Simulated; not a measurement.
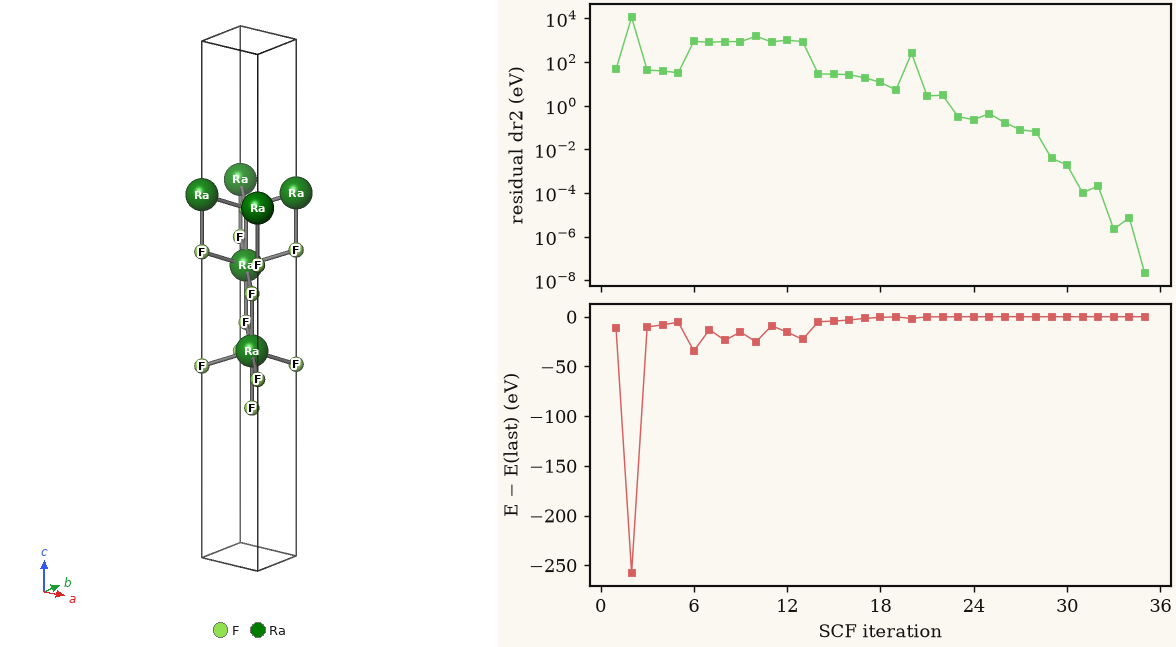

Beside the plot: the structure.

The plot shows the SCF iterations of a calculation: density residual dr2, Harris–Foulkes energy less its last value.

System: RaF2 (slab, 9 atoms in the cell).
Method: DFT PBE, scalar-relativistic, plane waves, PAW; cutoff 600 eV, 9×9×1 k-mesh, Gaussian smearing of 0.05 eV.

Did the calculation converge?

Answer. It converged, after 35 iterations. The residual falls unevenly and jumps up by a factor of two or more 5 times on the way down, most sharply at step 2 (by a factor of about 200).

What is the residual at the start and at the end?

Answer. It starts near 50 and ends near 2 × 10⁻⁸ eV.

Timing: the PBE single point behind this (9 atoms in its input) needed 1.7 min of wall time on 2 threads of Arm Neoverse V2, with a peak memory of 1.7 GiB. The host was shared, so the time is rough. The program was a development build.
